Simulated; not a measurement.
System: Cs$_{3}$Hg, space group Im-3m (No. 229), 4 atoms in the cell.

```cif
data_structure
_symmetry_space_group_name_H-M 'P 1'
_symmetry_Int_Tables_number 1
_cell_length_a 7.7752
_cell_length_b 7.7752
_cell_length_c 7.7752
_cell_angle_alpha 109.471
_cell_angle_beta 109.471
_cell_angle_gamma 109.471
_cell_volume 361.83
loop_
_atom_site_label
_atom_site_type_symbol
_atom_site_fract_x
_atom_site_fract_y
_atom_site_fract_z
_atom_site_occupancy
Cs1 Cs 0.00000 0.50000 0.50000 1
Cs2 Cs 0.50000 0.00000 0.50000 1
Cs3 Cs 0.50000 0.50000 0.00000 1
Hg1 Hg 0.00000 0.00000 0.00000 1
```

Level of theory: DFT PBE, scalar-relativistic, plane waves, PAW, no spin polarisation, 8×8×8 k mesh, Gaussian smearing of 0.1 eV.

What will the band structure and density of states look like? The path is Γ–H–N–Γ–P–H|P–N.

A metal: bands cross the Fermi level along this path. At P the nearest levels lie 0.38 eV below and 1.00 eV above the Fermi level. The density of states at the Fermi level isn't well fixed here: it changes fast, and within 0.3 eV it runs from 1.7 to 13 per eV and cell.

The structure is an invented one, so it need not be a known or stable phase. Spin-orbit coupling is left out, which matters for Hg.

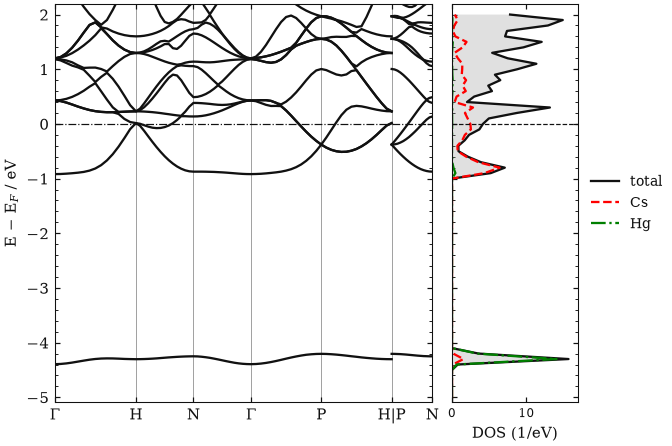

Band structure and density of states. Energies are counted from the Fermi level. The partial curves are projected on Löwdin-orthogonalised atomic shells; they sum to less than the total at higher energies, where shells without a projector contribute.

Timing: the PBE single point behind this (4 atoms in its input) needed 81 s on one thread of Arm Neoverse V2, with a peak memory of 0.9 GiB. Command: `dft run input.yaml --threads 1 --pin off --max-ram 2048MiB --backend cpu --events-out ev --progress --plain --runs-dir out`. The host was shared, so the time is rough. The program was a development build.
